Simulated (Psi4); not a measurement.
**revPBE/cc-pVDZ run of C3H6O (allyl alcohol)**

What is the vertical ionisation energy of C3H6O (allyl alcohol) at revPBE/cc-pVDZ? 

The calculation is run with Psi4 1.11.

2 further runs of the same task are left out: 2 set aside as unsound or not needed.

## 1. The molecule

The species is C3H6O (10 atoms), meant as a singlet with charge 0. SMILES: `C=CCO`. The coordinates come from a PBE0-D4/def2-TZVP relaxation. This is one conformer, not always the lowest.

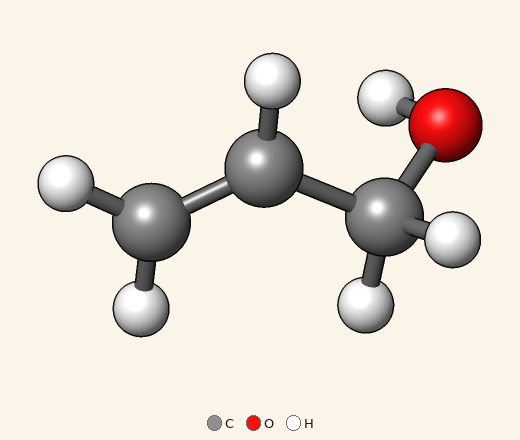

Viewed from a chosen angle; carbon grey, oxygen red, hydrogen white.

## 2. Energy and gradient at revPBE/cc-pVDZ

File input.json:

```json
{
  "schema_name": "qcschema_input",
  "schema_version": 1,
  "molecule": {
    "schema_name": "qcschema_molecule",
    "schema_version": 2,
    "symbols": ["C", "C", "C", "O", "H", "H", "H", "H", "H", "H"],
    "geometry": [-2.06807848, 1.7905155, 1.07001962, 0.26798206, 0.93930727, 0.7638273, 0.89807344, -1.6435893, -0.17540438, 2.43574359, -1.57355605, -2.3625545, -3.6935642, 0.605147, 0.66289703, -2.44817799, 3.68443682, 1.7512281, 1.87449493, 2.1576137, 1.16673581, -0.84648392, -2.71969384, -0.5057474, 2.0037333, -2.67048537, 1.23773282, 1.57627725, -0.56967684, -3.6086777],
    "molecular_charge": 0,
    "molecular_multiplicity": 1,
    "fix_symmetry": "c1",
    "fix_com": true,
    "fix_orientation": true
  },
  "driver": "gradient",
  "model": {
    "method": "revpbe",
    "basis": "cc-pVDZ"
  },
  "keywords": {
    "puream": true,
    "e_convergence": 1e-09,
    "d_convergence": 1e-08,
    "scf_type": "pk",
    "dft_radial_points": 99,
    "dft_spherical_points": 590,
    "scf_properties": ["DIPOLE", "MULLIKEN_CHARGES", "LOWDIN_CHARGES"]
  }
}
```

Launch:

```bash
$ psi4 --qcschema input.json -n 1 --memory 2200MB
```

stdout:

```text
[...]
  Running in c1 symmetry.
[...]
  Nuclear repulsion =  117.210421654866792
[...]
  Multiplicity = 1
[...]
  Nalpha       = 16
  Nbeta        = 16
[...]
    Number of basis functions: 86
[...]
   @RKS iter   1:  -192.67998479413276   -1.43559e-01   9.74882e-03 ADIIS/DIIS
[...]
   @RKS iter  12:  -193.06335883267451   -2.47269e-12   2.80069e-09 DIIS
[...]
    Orbital Energies [Eh]
    ---------------------
    Doubly Occupied:
       1A    -18.767183     2A     -9.947920     3A     -9.908033
       4A     -9.905050     5A     -0.931534     6A     -0.712076
       7A     -0.609859     8A     -0.508429     9A     -0.459072
      10A     -0.394299    11A     -0.390808    12A     -0.372454
      13A     -0.317146    14A     -0.275352    15A     -0.242045
      16A     -0.212934
[...]
  @RKS Final Energy:  -193.06335883267451
   => Energetics <=
    Nuclear Repulsion Energy =            117.2104216548667921
    One-Electron Energy =                -493.1159304322046637
    Two-Electron Energy =                 209.9037443369311973
    DFT Exchange-Correlation Energy =     -27.0615943922678177
    Empirical Dispersion Energy =           0.0000000000000000
    VV10 Nonlocal Energy =                  0.0000000000000000
    Total Energy =                       -193.0633588326745098
[...]
 Multipole Moments:
 ------------------------------------------------------------------------------------
     Multipole            Electronic (a.u.)      Nuclear  (a.u.)        Total (a.u.)
 ------------------------------------------------------------------------------------
 L = 1.  Multiply by 2.5417464519 to convert [e a0] to [Debye]
 Dipole X            :        -12.9537518           12.5400902           -0.4136616
 Dipole Y            :          5.8315352           -5.5837061            0.2478291
 Dipole Z            :          8.2296924           -8.2456121           -0.0159197
 Magnitude           :                                                    0.4824817
[...]
  Mulliken Charges: (a.u.)
   Center  Symbol    Alpha    Beta     Spin     Total
       1     C     2.98112  2.98112  0.00000  0.03775
       2     C     3.06919  3.06919  0.00000 -0.13837
       3     C     2.90210  2.90210  0.00000  0.19581
       4     O     4.12069  4.12069  0.00000 -0.24137
       5     H     0.49671  0.49671  0.00000  0.00658
       6     H     0.49231  0.49231  0.00000  0.01537
       7     H     0.50876  0.50876  0.00000 -0.01752
       8     H     0.50391  0.50391  0.00000 -0.00782
       9     H     0.48585  0.48585  0.00000  0.02830
      10     H     0.43936  0.43936  0.00000  0.12129
[...]
  -Total Gradient:
     Atom            X                  Y                   Z
    ------   -----------------  -----------------  -----------------
       1        0.013358879483    -0.006270739202    -0.002182093220
       2       -0.011437616294     0.006192251105     0.000394540401
       3        0.001667791820    -0.002883459283     0.002649363265
       4       -0.020149945836     0.010108302558     0.001058544488
       5        0.009598518726     0.006374226787     0.001989990413
       6        0.002739677307    -0.011033835614    -0.003749238272
       7       -0.009385126348    -0.006566101924    -0.002021463491
       8        0.010622924501     0.006891307722     0.000116365977
       9       -0.006181494130     0.006149728126    -0.007707534509
      10        0.009168992767    -0.008963521182     0.009447400275
[...]
```

Wall time 55 s (1 thread of Intel Xeon Platinum 8259CL at 2.50GHz (Skylake/Cascade Lake), shared host); peak memory 1 GiB.

## 3. The doublet cation: the energy at U-revPBE/cc-pVDZ

File input.dat:

```
memory 2200 mb

molecule {
  1 2
  C     -1.094380     0.947500     0.566230
  C      0.141810     0.497060     0.404200
  C      0.475240    -0.869750    -0.092820
  O      1.288940    -0.832690    -1.250210
  H     -1.954550     0.320230     0.350790
  H     -1.295520     1.949720     0.926710
  H      0.991940     1.141760     0.617410
  H     -0.447940    -1.439200    -0.267630
  H      1.060330    -1.413160     0.654980
  H      0.834130    -0.301460    -1.909630
  units angstrom
  symmetry c1
  no_reorient
  no_com
}

set basis cc-pVDZ
set reference uks
set puream true
set e_convergence 1e-09
set d_convergence 1e-08
set scf_type pk
set dft_radial_points 99
set dft_spherical_points 590
set maxiter 100

E, wfn = energy("revpbe", return_wfn=True)
oeprop(wfn, "DIPOLE", "MULLIKEN_CHARGES", "QUADRUPOLE", title="REVPBE")
```

Launch:

```bash
$ psi4 input.dat output.dat -n 1
```

output.dat, shortened:

```text
[...]
  Running in c1 symmetry.
[...]
  Nuclear repulsion =  117.210421653679845
[...]
  Multiplicity = 2
[...]
  Nalpha       = 16
  Nbeta        = 15
[...]
    Number of basis functions: 86
[...]
   @UKS iter   1:  -192.42109288976491    1.15333e-01   7.94570e-03 ADIIS/DIIS
[...]
   @UKS iter  16:  -192.72000119370648   -8.52651e-13   3.32207e-09 DIIS
[...]
   @S^2 Observed:                7.529200826E-01
[...]
  @UKS Final Energy:  -192.72000119370648
   => Energetics <=
    Nuclear Repulsion Energy =            117.2104216536798447
    One-Electron Energy =                -484.6787862518108341
    Two-Electron Energy =                 201.4668163022392946
    DFT Exchange-Correlation Energy =     -26.7184528978148279
    Empirical Dispersion Energy =           0.0000000000000000
    VV10 Nonlocal Energy =                  0.0000000000000000
    Total Energy =                       -192.7200011937064801
[...]
 Multipole Moments:
 ------------------------------------------------------------------------------------
     Multipole            Electronic (a.u.)      Nuclear  (a.u.)        Total (a.u.)
 ------------------------------------------------------------------------------------
 L = 1.  Multiply by 2.5417464519 to convert [e a0] to [Debye]
 Dipole X            :        -12.8351933           12.5400903           -0.2951030
 Dipole Y            :          5.8049434           -5.5837061            0.2212373
 Dipole Z            :          8.0235349           -8.2456121           -0.2220772
 Magnitude           :                                                    0.4305230
 L = 2.  Multiply by 1.3450342976 to convert [e a0^2] to [Debye ang]
 Quadrupole XX       :       -122.2468903          108.7604234          -13.4864668
 Quadrupole XY       :         70.0456925          -71.3834728           -1.3377803
[...]
  Mulliken Charges: (a.u.)
   Center  Symbol    Alpha    Beta     Spin     Total
[...]
```

It took 69 s on 1 thread of Intel Xeon Platinum 8259CL at 2.50GHz (Skylake/Cascade Lake), shared host; peak memory 1 GiB.

## 4. Results

At revPBE/cc-pVDZ:

| quantity | value |
| --- | --- |
| singlet C3H6O: total energy | -193.06336 Eh |
| singlet C3H6O: dipole moment | 1.23 D |
| singlet C3H6O: HOMO energy | -5.79 eV |
| singlet C3H6O: LUMO energy | -0.72 eV |
| singlet C3H6O: HOMO–LUMO gap | 5.08 eV |
| singlet C3H6O: largest force on an atom | 1.160 eV/Å |
| doublet cation: total energy | -192.72000 Eh |
| doublet cation: HOMO energy (highest over α and β) | -13.34 eV |
| doublet cation: LUMO energy (lowest over α and β) | -12.75 eV |
| doublet cation: ⟨S²⟩ | 0.753 |
| vertical ionisation energy (to the doublet cation) | 9.343 eV |

**Reading.** The vertical ionisation energy comes to 9.34 eV (901 kJ/mol). The largest force (singlet C3H6O) is 1.16 eV/Å: the shape isn't a stationary point for this species at this level. The negative HOMO energy of the first species, 5.79 eV, lies 3.55 eV below that difference. Mulliken charges (singlet C3H6O) run from -0.24 on O4 to +0.20 on C3. Mulliken charges (doublet cation) run from -0.10 on C2 to +0.19 on C1.
